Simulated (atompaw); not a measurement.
# Pseudopotential generation for Tm: PAW (atompaw), LDA (PW92)

Task: generate the file, and judge it by its logarithmic derivatives, its ghosts and its cutoff.

Method: atompaw 4.2.0.5, LDA (PW92), scalar-relativistic.

## Step 1: Starting point

The settings as typed:

```json
{"element": "thulium (Tm, Z = 69)", "type": "PAW", "frozen core": "[Kr] 4d10", "valence charge": "23", "reference configuration": "4f12 5s2 5p6 5d1 6s2 6p0", "partial waves": "5s (bound): rc 1.65 bohr; 6s (bound): rc 2.30 bohr; 5p (bound): rc 2.30 bohr; 6p (bound, empty): rc 2.10 bohr; 5d (bound): rc 2.30 bohr; 5d channel at 4.45 Ry: rc 2.30 bohr; 4f (bound): rc 1.30 bohr; 4f channel at -0.4 Ry: rc 1.30 bohr", "local potential": "bessel scheme, radius 2.20 bohr", "core correction": "smooth core density matched at 2.05 bohr", "augmentation charge": "besselshape compensation charge, radius 1.90 bohr; PAW radius 2.30 bohr; waves and projectors: custom rrkj gramschmidtortho"}
```

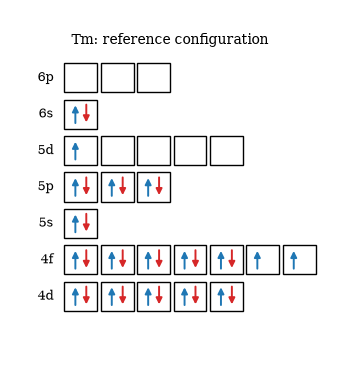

The outer shells as boxes. The arrows follow Hund's rule for the drawing; the calculation itself is spin-unpolarised.

The nodes and maxima of the atom's own shells, from an earlier all-electron run, set the scale for the radii.

All-electron outer shells of the reference configuration (LDA (PW92), scalar-relativistic, ld1.x):

```json
{"shell": "4p", "level (eV)": "-333.22", "outermost node (bohr)": "0.26", "outermost maximum (bohr)": "0.49"}
{"shell": "4d", "level (eV)": "-178.80", "outermost node (bohr)": "0.24", "outermost maximum (bohr)": "0.50"}
{"shell": "5s", "level (eV)": "-57.80", "outermost node (bohr)": "0.59", "outermost maximum (bohr)": "1.08"}
{"shell": "5p", "level (eV)": "-30.51", "outermost node (bohr)": "0.63", "outermost maximum (bohr)": "1.24"}
{"shell": "4f", "level (eV)": "-9.76", "outermost node (bohr)": "–", "outermost maximum (bohr)": "0.49"}
{"shell": "6s", "level (eV)": "-4.64", "outermost node (bohr)": "1.46", "outermost maximum (bohr)": "3.09"}
{"shell": "5d", "level (eV)": "-2.14", "outermost node (bohr)": "0.71", "outermost maximum (bohr)": "1.87"}
{"shell": "6p", "level (eV)": "-1.39", "outermost node (bohr)": "1.78", "outermost maximum (bohr)": "4.39"}
```

## Step 2: The generation run

Contents of Tm.input:

```
Tm 69
LDA-PW scalarrelativistic loggrid 2001 logderivrange -6 5 276
6 6 5 4 0 0
6 1 0
5 2 1
4 3 12
0 0 0
c
c
c
c
v
v
c
c
c
v
v
c
c
v
v
3
2.30 1.90 2.20 2.05
n
n
y
4.45
n
y
-0.4
n
custom rrkj gramschmidtortho besselshape
bessel
1.65
2.30
2.30
2.10
2.30
2.30
1.30
1.30
PWSCFOUT
UPFDX 0.0125d0 UPFXMIN -7.d0 UPFZMESH 69.d0
END
```

The run is started by

```sh
$ atompaw < Tm.input > Tm.log
```

Output in the file Tm (summary file):

```text
 Completed calculations for Tm (AE)

 Exchange-correlation type: LDA, Perdew-Wang correlation

 Radial integration grid is logarithmic 
 r0 =   9.8597753E-05 h =   6.8032450E-03   n =      2001 rmax =   8.0000000E+01

 Scalar relativistic calculation

 AEatom converged in  61 iterations
   nz     =  69.00
   delta  =       4.162057122774E-14

 All Electron Orbital energies:         
  n  l      occupancy      energy
  1  0      2.0000000E+00 -4.3544907E+03
  2  0      2.0000000E+00 -7.3519887E+02
  3  0      2.0000000E+00 -1.6565668E+02
  4  0      2.0000000E+00 -3.3037116E+01
  5  0      2.0000000E+00 -4.2481013E+00
  6  0      2.0000000E+00 -3.4069555E-01
  2  1      6.0000000E+00 -6.4943306E+02
  3  1      6.0000000E+00 -1.3969031E+02
  4  1      6.0000000E+00 -2.4491161E+01
  5  1      6.0000000E+00 -2.2422731E+00
  6  1      0.0000000E+00 -1.0219756E-01
  3  2      1.0000000E+01 -1.0757334E+02
  4  2      1.0000000E+01 -1.3141387E+01
  5  2      1.0000000E+00 -1.5734202E-01
  4  3      1.2000000E+01 -7.1724358E-01

 Total energy
   Total                    :   -27117.68816488743323

 ---
 Completed calculations for Tm (SC)

 Exchange-correlation type: LDA, Perdew-Wang correlation

 Radial integration grid is logarithmic 
 r0 =   9.8597753E-05 h =   6.8032450E-03   n =      2001 rmax =   8.0000000E+01

 Scalar relativistic calculation

 SCatom converged in   6 iterations
   nz     =  69.00
   delta  =       9.105329863872E-16

 Valence Electron Orbital energies:         
  n  l      occupancy      energy
   5  0      2.0000000E+00 -4.2481013E+00
   6  0      2.0000000E+00 -3.4069556E-01
   5  1      6.0000000E+00 -2.2422731E+00
   6  1      0.0000000E+00 -1.0219756E-01
   5  2      1.0000000E+00 -1.5734202E-01
   4  3      1.2000000E+01 -7.1724358E-01

 Total energy
   Total                    :   -27117.68816492271071
   Valence                  :     -929.06054640171988

 PAW parameters: 
       lmax =            3
         rc =    2.3105707306773700     
        irc =         1480
   rc_shape =    1.9097927908361341     
    rc_vloc =    2.2031094908986701     
    rc_core =    2.0582048420225547     
   Vloc: truncated form - Vps(r)=A.sin(qr)/r for r<rc
   Projector type: RRKJ pseudization + Gram-Schmidt ortho.
   Bessel compensation charge shape zeroed at   1.9098E+00

 Number of basis functions     8
 No.   n  nodes  l      Energy         Cp coeff         Occ
  1    5    4    0   -0.4248101E+01  0.1000000E+01  0.2000000E+01
  2    6    5    0   -0.3406956E+00  0.9616236E+00  0.2000000E+01
  3    5    3    1   -0.2242273E+01  0.1000000E+01  0.6000000E+01
  4    6    4    1   -0.1021976E+00  0.4839023E+00  0.0000000E+00
  5    5    2    2   -0.1573420E+00  0.1000000E+01  0.1000000E+01
  6  999    3    2    0.4450000E+01 -0.1178677E+01  0.0000000E+00
  7    4    0    3   -0.7172436E+00  0.1000000E+01  0.1200000E+02
  8  999    1    3   -0.4000000E+00  0.1185460E-01  0.0000000E+00

 Eigenvalues of overlap operator (in the basis of projectors):
    1        6.29658949E-02
    2        3.54617728E-01
    3        3.64151397E-01
    4        1.52459396E+00
    5        1.04914472E+01
    6        1.73029161E+01
    7        1.89657965E+01
    8        2.35314487E+01

 Orbital leakage outside PAW augmentation regions
   orb  is_core?  %out_of_sphere
   1 0    T           0.00
   2 0    T          -0.00
   3 0    T           0.00
   4 0    T           0.00
   5 0    F           1.46
   6 0    F          88.32
   2 1    T          -0.00
   3 1    T           0.00
   4 1    T           0.00
   5 1    F           6.26
   6 1    F          96.92
   3 2    T           0.00
   4 2    T           0.00
   5 2    F          56.83
   4 3    F           0.97

 Summary of PAW energies
   Total valence energy     :   -929.05959742798836
   Smooth energy            :    168.21020249734420
   One center               :  -1097.26979992533256
   Smooth kinetic           :     96.53545755182981
   Vloc energy              :     63.60653564602969
   Smooth exch-corr         :    -20.57755338943414
   One-center xc            :   -532.01759765377847
```

Wall time 28 s (1 thread of AMD EPYC 7R13, shared host).

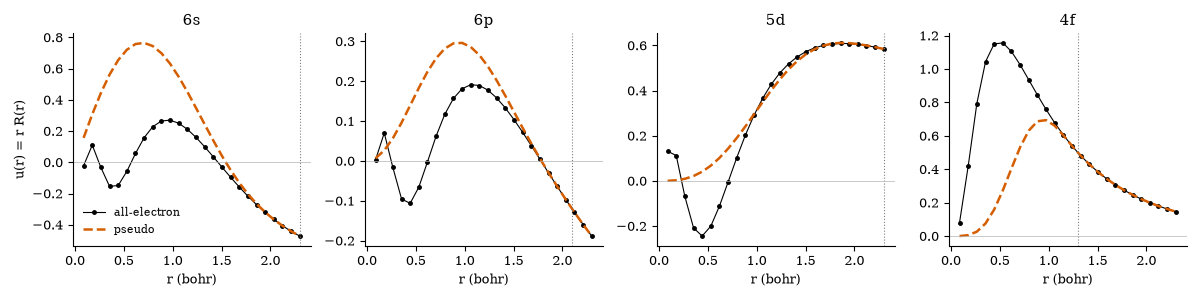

Bound waves of the atom and their pseudo partners (6s, 6p, 5d, 4f), with the matching radii dotted. The curves join 26 sampled radii, too few to resolve the innermost nodes.

## Step 3: Scattering by logarithmic derivatives

Taken from the files of the generation run. The phase is arctan(r·u′/u) with u = r·R, unwrapped, with energies in Ry. A pole is an energy at which the radial function vanishes at the test radius. The pseudo phase is shifted by a multiple of π to meet the all-electron one at the reference energy. Levels narrower than the energy grid can be missing from the poles. The last column is the largest difference on the grid between −1 and +1 Ry.

```tsv
channel	radius (bohr)	reference (Ry)	poles AE	poles PS	window around the reference with phases within 0.05 rad (Ry)	largest difference near zero (rad)
s	2.31	-0.34	-4.05	-4.05	the whole range	0.005
p	2.31	-0.10	-1.76	-1.76	the whole range	0.000
d	2.31	-0.16	1.49	1.50	the whole range	0.002
f	2.31	-0.72	-0.66	-0.66	below 2.2	0.001
```

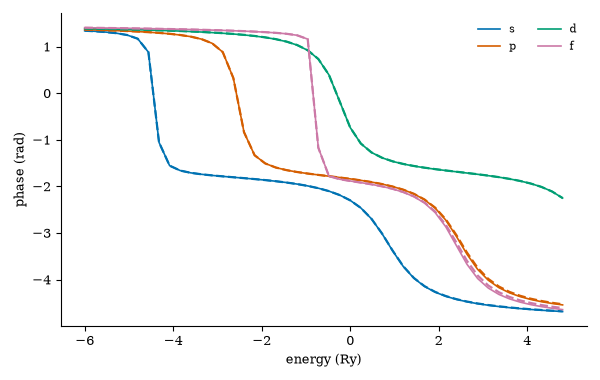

Phases by channel: all-electron solid, pseudo dashed.

## Step 4: Cutoff and ghost test in a Bessel basis

This step uses the generator's waves and projectors in a separate script. Basis: spherical Bessel functions vanishing at 20 bohr, q² up to the cutoff; potential fixed at the reference.

All-electron valence levels (Ry): 5s -4.2481, 6s -0.3407, 5p -2.2423, 6p -0.1022, 5d -0.1573, 4f -0.7172. The lowest levels of each channel (Ry) by cutoff; the last column sums, over occupied levels, occupation times the distance from the level at 400 Ry. A positive value at high cutoff is not a bound level.

| cutoff (Ry) | s #1 | s #2 | p #1 | p #2 | d #1 | f #1 | Σ f·Δε (mRy) |
| --- | --- | --- | --- | --- | --- | --- | --- |
| 8 | -4.1657 | -0.2871 | -2.1736 | -0.0840 | -0.0646 | 0.1002 | 10586.4 |
| 15 | -4.2373 | -0.3330 | -2.2416 | -0.0954 | -0.1527 | 0.1002 | 9854.8 |
| 30 | -4.2479 | -0.3406 | -2.2422 | -0.1021 | -0.1573 | 0.1002 | 9809.7 |
| 45 | -4.2481 | -0.3407 | -2.2423 | -0.1022 | -0.1573 | -0.3760 | 4095.1 |
| 70 | -4.2481 | -0.3407 | -2.2423 | -0.1022 | -0.1574 | -0.7065 | 128.4 |
| 100 | -4.2481 | -0.3407 | -2.2423 | -0.1022 | -0.1574 | -0.7159 | 15.7 |
| 110 | -4.2481 | -0.3407 | -2.2423 | -0.1022 | -0.1574 | -0.7165 | 9.2 |
| 160 | -4.2481 | -0.3407 | -2.2423 | -0.1022 | -0.1574 | -0.7171 | 1.6 |
| 180 | -4.2481 | -0.3407 | -2.2423 | -0.1022 | -0.1574 | -0.7172 | 0.7 |
| 230 | -4.2481 | -0.3407 | -2.2423 | -0.1022 | -0.1574 | -0.7172 | 0.2 |
| 400 | -4.2481 | -0.3407 | -2.2423 | -0.1022 | -0.1574 | -0.7172 | 0.0 |

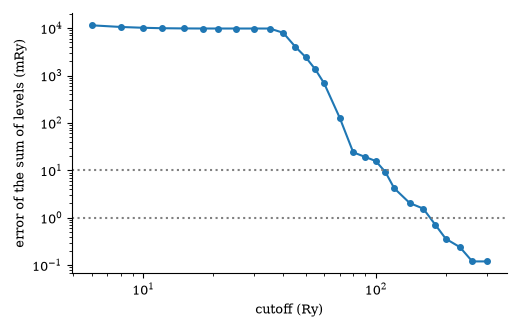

Occupation-weighted error of the valence levels against the cutoff; the dotted lines mark 10 and 1 mRy.

The sum stays within 10 mRy from 110 Ry and within 1 mRy from 180 Ry. The sum leaves out empty levels, which can need more. Ghost test: no level below the all-electron spectrum of its channel (s, p, d, f tested).

## Step 5: Results

```
                                                quantity                                              value
               cutoffs for 10 and 1 mRy, occupied levels                                  110 Ry and 180 Ry
                                            bound ghosts                                         none found
largest phase difference near zero energy, channels read                                          0.005 rad
         lowest eigenvalue of the overlap (Bessel basis)                                          0.077 (s)
        share of valence orbitals outside the PAW sphere  5s 1 %, 6s 88 %, 5p 6 %, 6p 97 %, 5d 57 %, 4f 1 %
                                                UPF file                                            written
```

The potential is hard: the looser tolerance needs 110 Ry. The slowest occupied level is 4f: taken alone it needs 110 Ry to come within 1 mRy, against 21 Ry for 5s. It is free of bound ghosts as far as tested. Near zero energy the phases of the channels with partial waves agree within 0.005 rad.
